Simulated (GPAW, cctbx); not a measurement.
# TiAl: does the functional change the density? PBE, LDA, RPBE, revPBE, SCAN and r²SCAN

TiAl in the tetragonal space group P4/mmm; a = 2.832 Å and c = 4.070 Å. The same cell was run with PBE, LDA, RPBE, revPBE, SCAN and r²SCAN in GPAW, and the bars show how far three structure factors of the conventional cell lie from those by PBE. Core electrons are frozen as in free atoms, for SCAN and r²SCAN as in those by PBE.

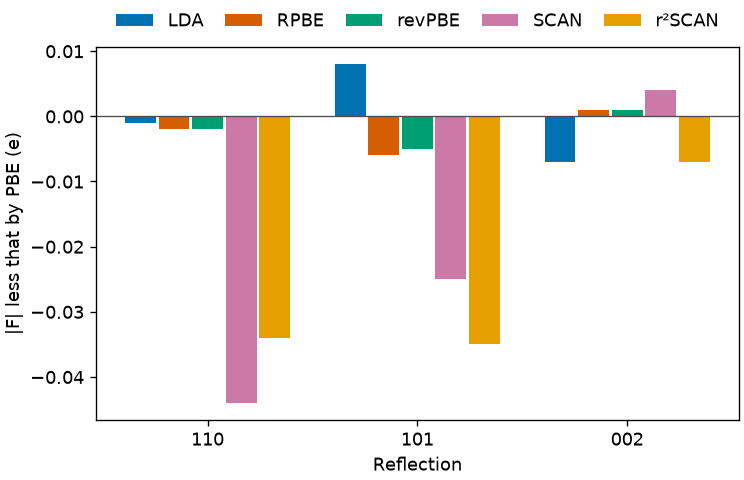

| functional | F(110) (e) | F(101) (e) | F(002) (e) |
| --- | --- | --- | --- |
| PBE | 22.772 | 24.322 | 23.040 |
| LDA | 22.771 | 24.330 | 23.033 |
| RPBE | 22.770 | 24.316 | 23.041 |
| revPBE | 22.770 | 24.317 | 23.041 |
| SCAN | 22.728 | 24.297 | 23.044 |
| r²SCAN | 22.738 | 24.287 | 23.033 |

The largest difference is −0.044 e, by SCAN on 110. For comparison, bonding itself changes |F| of 110 by −0.226 e with PBE, so the choice of functional is a small correction to it. The structure is taken as given: this run doesn't tell whether it is the form that the compound takes at room conditions.

Values given without a source come from calculations.

Wall times of the underlying runs (TiAl), on shared hosts:

| program | run | level | atoms | k-mesh | cutoff | hardware | runs | wall time |
| --- | --- | --- | --- | --- | --- | --- | --- | --- |
| GPAW | SCF and density | PBE | 2 | 14×14×10 | 700 eV | 4 MPI ranks of Arm Neoverse V2 | 1 | 15 s |
| GPAW | SCF and density | LDA | 2 | 14×14×10 | 700 eV | 4 MPI ranks of Arm Neoverse V2 | 1 | 14 s |
| cctbx | structure factors | – | – | – | – | 1 thread of Arm Neoverse V2 | 3 | 0.23 to 0.24 s each |
| GPAW | SCF and density | RPBE | 2 | 14×14×10 | 700 eV | 4 MPI ranks of Arm Neoverse V2 | 1 | 16 s |
| GPAW | SCF and density | revPBE | 2 | 14×14×10 | 700 eV | 4 MPI ranks of Arm Neoverse V2 | 1 | 15 s |
| GPAW | SCF and density | SCAN | 2 | 14×14×10 | 700 eV | 4 MPI ranks of Arm Neoverse V2 | 1 | 50 s |
| GPAW | SCF and density | r2SCAN | 2 | 14×14×10 | 700 eV | 4 MPI ranks of Arm Neoverse V2 | 1 | 43 s |

Each time is that of one step. Some steps read the files of earlier runs, which need not all be listed here.
